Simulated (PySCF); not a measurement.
**C$_{5}$H$_{7}$ClN$_{2}$Si: density, localisation and related maps**

```xyz
16

C     3.2768    0.2486    0.4263
C     2.0055    0.6217    0.3911
Si    0.7496    0.0647   -0.8880
Cl    1.1473   -1.7694   -1.6190
N    -0.7830   -0.0700   -0.0361
C    -1.8146   -0.9425   -0.1659
C    -2.8066   -0.5458    0.6875
C    -2.2890    0.6066    1.3094
N    -1.0854    0.8800    0.8692
H     3.6913   -0.4326   -0.3001
H     3.9590    0.5996    1.1849
H     1.6353    1.3025    1.1471
H     0.5682    0.9904   -2.0052
H    -1.7516   -1.7689   -0.8442
H    -3.7597   -1.0048    0.8506
H    -2.7507    1.2287    2.0510
```

Geometry: GFN2-xTB.

Level of theory: PySCF, PBE0/pcSseg-1, SCF density, gas phase, non-relativistic.

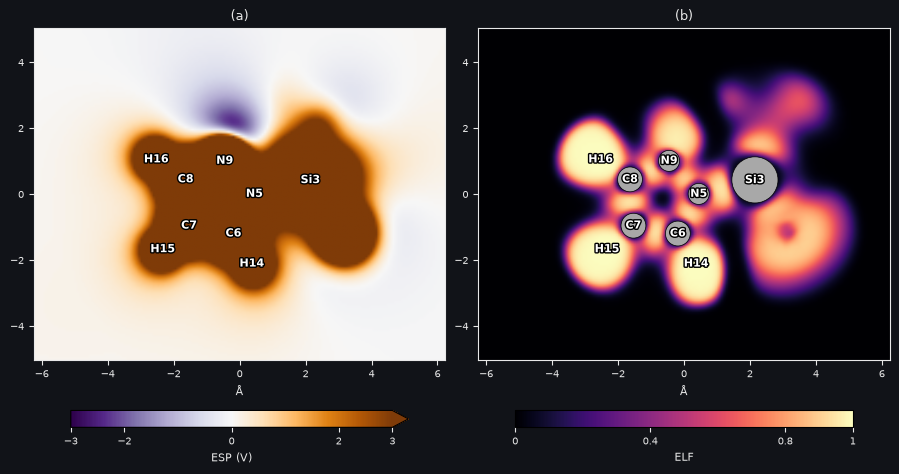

Figure 1. (a) molecular electrostatic potential; (b) electron localisation function on the plane of atoms C7, C8 and N9. Grey discs cover the atomic cores in the ELF map.

> Read the bonding off the picture.

Atoms in the plane: Si, N, C and H.
C–N (1.31 Å): the ELF peaks at about 0.90 between the atoms: localised, covalent bonding.
N–N (1.35 Å): the ELF peaks at about 0.90 between the atoms, as expected for a covalent bond.
Si–N (1.76 Å): the ELF peaks at about 0.95 between the atoms; a polar covalent bond.
C–H (1.07 Å): the ELF climbs to about 1 towards the hydrogen, as it does in any bond to H; a covalent bond by its length.
The ELF also peaks beside Cl4 and N9, away from the bonds: lone-pair regions.
In this plane, outside the dense part of the molecule, the potential is most negative (−2.3 V) near N9.

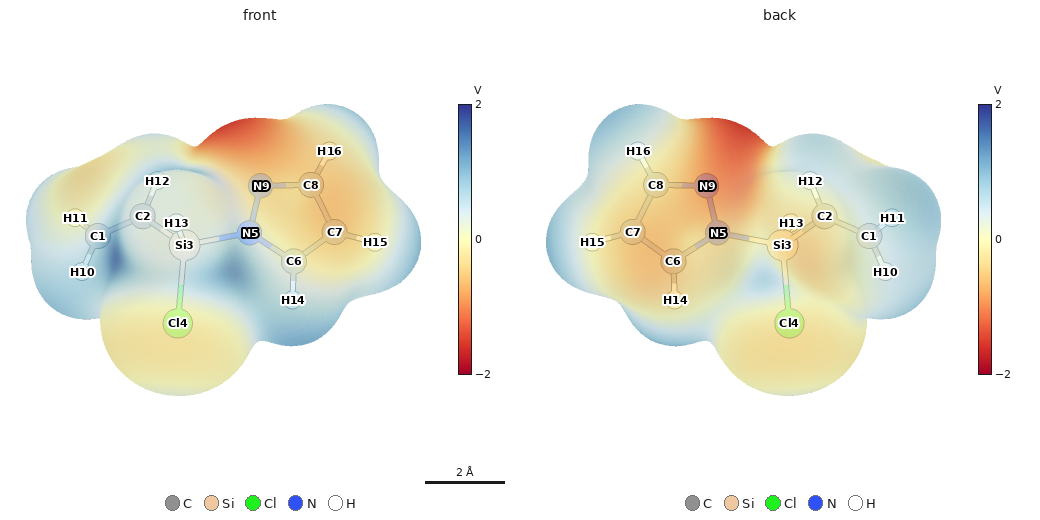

Figure 2. The molecular electrostatic potential painted on the density surface at 0.002 e/bohr³, seen from the front and from behind; red is negative and blue positive.

> Where is the surface potential most negative and most positive?

The most negative region (about −1.5 V, or −35 kcal/mol for a unit charge) lies over N9, the most positive (about +1.4 V, or +32 kcal/mol for a unit charge) over Si3. N9 is a likely acceptor of a hydrogen bond.

Timing: the PBE0/pcSseg-1 NMR shielding run behind this (16 atoms in its input) needed 80 s (wall time) on one thread of Arm Neoverse N1, with a peak memory of 0.9 GiB. The host was shared with other jobs, which can slow a run.
